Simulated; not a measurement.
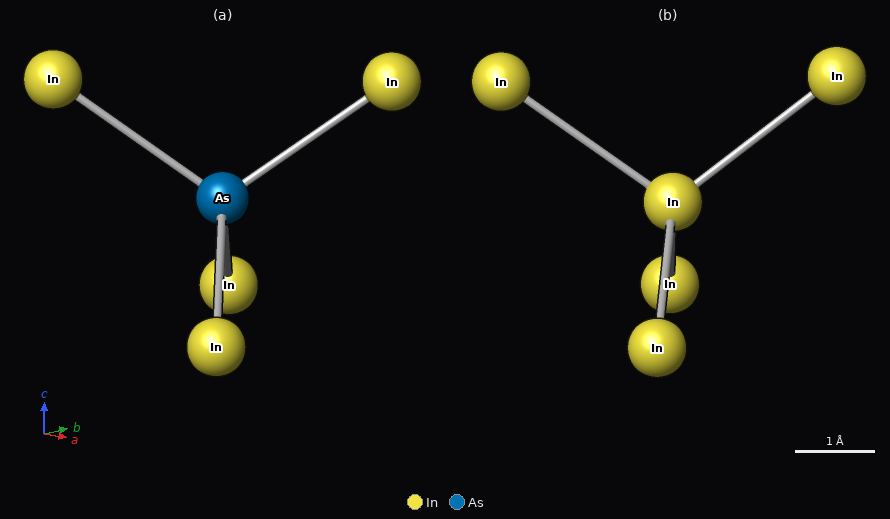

Left: perfect InAs. Right: the same region with one point defect, after relaxing the atoms in a supercell of 64 sites. Style: ball-and-stick. Shown: the atoms within 3.8 Å of one point, from a free direction.

Method: DFT, PBEsol, PAW, plane waves. Set-up: plane-wave cutoff 420 eV; k-point mesh 1 × 1 × 1; mesh shifted by (0.25, 0.25, 0.25); no spin polarisation. Fermi-Dirac smearing of 0.01 eV. A uniform background neutralises the charged cell. The axes drawn are those of the host's conventional cell.

Question: Which defect is it?

Answer: An arsenic atom is replaced by indium.

The charge state of the cell is −2.

Question: How does the lattice respond?

Answer: In the host the As atom has 4 In at 2.64 Å; the In atom ends with 4 In at 2.65 to 2.67 Å. Of the host's atoms, an indium atom moves furthest from its site, by 0.07 Å. The In atom itself moves 0.08 Å from where it was put.

Limits of the set-up: the cell is charged, on a uniform background, and energies carry no finite-size correction.

The PBEsol relaxation behind this (64 atoms in its input) took 10 s on one NVIDIA GB300 GPU, with 8 threads of Arm Neoverse V2. The command was `dft run in.yaml --threads 8 --pin off --max-ram 118750MiB --runs-dir r --events-out ev --progress --plain --backend cuda --devices 0,`. The machine was shared with other jobs. The program was a development build.
